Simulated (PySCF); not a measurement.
# Two runs on C3H8N2Si

System: C3H8N2Si.
Method of the first run: GIAO PBE0/STO-3G NMR shielding, non-relativistic, gas phase (PySCF 2.14.0).

The geometry comes from this level: PBE0-D3(BJ)/def2-SVP. Text and figures count atoms from 1; the logs count them from 0 in places.

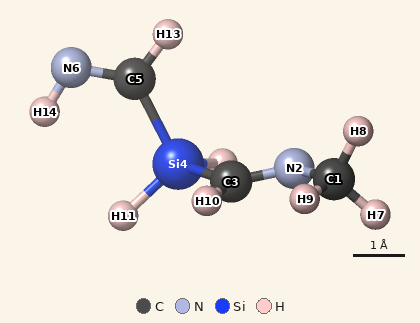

Fig. 1: The input geometry (ball-and-stick view, seen at a tilt; atoms are numbered from 1 in the order of the input). Bond lengths as drawn: C–H 1.10 to 1.12 Å, C–N 1.27 to 1.43 Å, C–Si 1.89 to 1.90 Å, H–N 1.03 Å and H–Si 1.49 to 1.50 Å.

### Input, the first run
```
{"job": {"kind": "nmr", "xc": "PBE0", "basis": "STO-3G", "pop": true}, "charge": 0, "multiplicity": 1}
C     -2.741519     0.220844     0.133991
N     -1.430225    -0.100169    -0.352462
C     -0.547003     0.811227    -0.405139
Si     1.199027     0.372987    -0.978083
C      2.291290     0.103148     0.557197
N      3.338136     0.753219     0.876036
H     -3.485457    -0.028842    -0.640067
H     -2.972933    -0.421564     0.999190
H     -2.865774     1.282289     0.427963
H     -0.779560     1.850425    -0.072009
H      1.807473     1.509345    -1.741208
H      1.149138    -0.861849    -1.811421
H      1.977449    -0.695151     1.259065
H      3.549677     1.470127     0.169603
```

The first line tells a small driver script what to run in PySCF; the rest is the geometry in Å.

Launched with:
```bash
OMP_NUM_THREADS=1 python <driver script> task.json out
```

Hardware: 1 CPU thread, shared host.

### Output (the first run)
```
coarse grid: 11968 points
cycle   1  E = -511.4397631074  dE =  4.613e-01  |g| = 4.333e-01  |ddm| = 4.746e+00
cycle   2  E = -511.3389382535  dE =  1.008e-01  |g| = 7.516e-01  |ddm| = 1.385e+00
cycle   3  E = -511.5023090093  dE = -1.634e-01  |g| = 6.649e-02  |ddm| = 8.777e-01
cycle   4  E = -511.5038013580  dE = -1.492e-03  |g| = 1.460e-02  |ddm| = 1.179e-01
cycle   5  E = -511.5038569864  dE = -5.563e-05  |g| = 5.332e-03  |ddm| = 2.048e-02
cycle   6  E = -511.5038644326  dE = -7.446e-06  |g| = 1.536e-03  |ddm| = 6.826e-03
final grid: 110512 points
cycle   7  E = -511.4771056054  dE = -8.392e-06  |g| = 3.844e-03  |ddm| = 1.491e-02
cycle   8  E = -511.4771029117  dE =  2.694e-06  |g| = 5.061e-03  |ddm| = 1.130e-02
cycle   9  E = -511.4771102677  dE = -7.356e-06  |g| = 1.137e-03  |ddm| = 6.668e-03
cycle  10  E = -511.4771106573  dE = -3.896e-07  |g| = 5.753e-05  |ddm| = 1.426e-03
cycle  11  E = -511.4771106581  dE = -7.715e-10  |g| = 2.726e-05  |ddm| = 9.944e-05
converged SCF energy = -511.4771106581

GIAO shielding tensors (ppm)
atom      isotropic    diamagn.    paramagn.     s11        s22        s33       span
  0 C      186.650     244.208     -57.558    162.722    176.832    220.395     57.673
  1 N      -14.393     317.304    -331.697   -395.516     25.331    327.006    722.522
  2 C      100.966     257.346    -156.380     19.759    101.548    181.593    161.835
  3 Si     575.648     870.626    -294.979    544.463    589.613    592.867     48.404
  4 C       91.484     256.071    -164.586    -22.591     98.691    198.352    220.943
  5 N      -31.301     310.076    -341.377   -430.826     56.095    280.829    711.655
  6 H       29.098      28.416       0.682     25.513     27.476     34.305      8.792
  7 H       29.121      29.683      -0.561     25.708     27.522     34.134      8.426
  8 H       30.040      30.140      -0.101     27.225     27.741     35.152      7.927
  9 H       25.260      33.419      -8.158     23.863     25.482     26.435      2.572
 10 H       29.791      31.810      -2.019     26.945     27.721     34.706      7.761
 11 H       29.456      31.810      -2.355     25.717     27.240     35.409      9.692
 12 H       23.812      31.835      -8.023     18.626     24.114     28.696     10.070
 13 H       18.867      30.386     -11.519      3.346     26.088     27.166     23.820
```

The second run used a changed input.

### The two runs side by side

```tsv
quantity	the first run	the second run
outcome	converged	converged
total energy (hartree)	−511.477111	−517.540643
HOMO (eV)	−4.38	−6.74
LUMO (eV)	2.50	−0.97
dipole moment (D)	2.26	2.81
shielding of C1 (ppm)	186.6	143.7
shielding of N2 (ppm)	−14.4	−165.7
shielding of C3 (ppm)	101.0	35.7
shielding of Si4 (ppm)	575.6	464.4
shielding of C5 (ppm)	91.5	20.9
shielding of N6 (ppm)	−31.3	−174.9
shielding of H10 (ppm)	25.3	23.4
SCF iterations	11	13
basis functions	42	74
wall time (shared host)	3 s	5.9 s
```

Which change of the input explains these differences?

The change (lines with − go, lines with + come):
```diff
-"basis": "STO-3G"
+"basis": "6-31G"
```

The total energy of the second run is 3804.9 kcal/mol lower, which measures the change of settings and not a stability. The HOMO goes from −4.38 to −6.74 eV. The LUMO goes from 2.50 to −0.97 eV. The dipole moment goes from 2.26 to 2.81 D. Of all shieldings, the largest change is that of N2, by −151.3 ppm. The SCF takes 13 iterations against 11. The basis functions go from 42 to 74.

### Output (the second run)
```
coarse grid: 11968 points
cycle   1  E = -517.5623509843  dE =  5.406e-01  |g| = 3.617e-01  |ddm| = 3.489e+00
cycle   2  E = -517.5040835549  dE =  5.827e-02  |g| = 6.272e-01  |ddm| = 1.092e+00
cycle   3  E = -517.5986726451  dE = -9.459e-02  |g| = 8.322e-02  |ddm| = 6.277e-01
cycle   4  E = -517.6003553784  dE = -1.683e-03  |g| = 2.808e-02  |ddm| = 1.051e-01
cycle   5  E = -517.6005595738  dE = -2.042e-04  |g| = 4.225e-03  |ddm| = 2.816e-02
cycle   6  E = -517.6005617080  dE = -2.134e-06  |g| = 3.473e-03  |ddm| = 7.798e-03
cycle   7  E = -517.6005645129  dE = -2.805e-06  |g| = 3.258e-04  |ddm| = 3.036e-03
final grid: 110512 points
cycle   8  E = -517.5406304743  dE = -1.281e-05  |g| = 6.635e-03  |ddm| = 1.677e-02
cycle   9  E = -517.5406261837  dE =  4.291e-06  |g| = 7.972e-03  |ddm| = 1.543e-02
cycle  10  E = -517.5406416269  dE = -1.544e-05  |g| = 1.955e-03  |ddm| = 8.968e-03
cycle  11  E = -517.5406425700  dE = -9.431e-07  |g| = 1.073e-04  |ddm| = 1.662e-03
cycle  12  E = -517.5406425727  dE = -2.782e-09  |g| = 3.181e-05  |ddm| = 1.781e-04
cycle  13  E = -517.5406425731  dE = -3.276e-10  |g| = 7.821e-06  |ddm| = 6.065e-05
converged SCF energy = -517.5406425731

GIAO shielding tensors (ppm)
atom      isotropic    diamagn.    paramagn.     s11        s22        s33       span
  0 C      143.714     247.181    -103.467    112.383    128.125    190.634     78.251
  1 N     -165.679     320.903    -486.582   -607.949   -155.198    266.110    874.058
  2 C       35.706     259.530    -223.824    -43.645     24.676    126.086    169.731
  3 Si     464.377     883.426    -419.049    419.384    466.464    507.284     87.900
  4 C       20.886     258.756    -237.870    -98.882     10.762    150.778    249.659
  5 N     -174.933     317.360    -492.294   -642.909    -99.024    217.133    860.043
  6 H       27.967      28.621      -0.655     25.293     27.403     31.204      5.911
  7 H       28.001      28.735      -0.733     25.454     27.442     31.107      5.653
  8 H       29.427      29.236       0.192     26.890     28.435     32.956      6.066
  9 H       23.359      31.044      -7.684     21.382     23.890     24.806      3.424
 10 H       28.372      30.595      -2.223     26.351     26.841     31.925      5.574
 11 H       27.878      29.560      -1.682     25.054     26.141     32.438      7.384
 12 H       22.778      30.002      -7.224     18.222     22.635     27.477      9.255
 13 H       18.849      30.813     -11.965      4.574     25.808     26.164     21.590
```

Hardware for the timed runs behind this: one thread of Arm Neoverse V2. The machines were shared with other jobs.
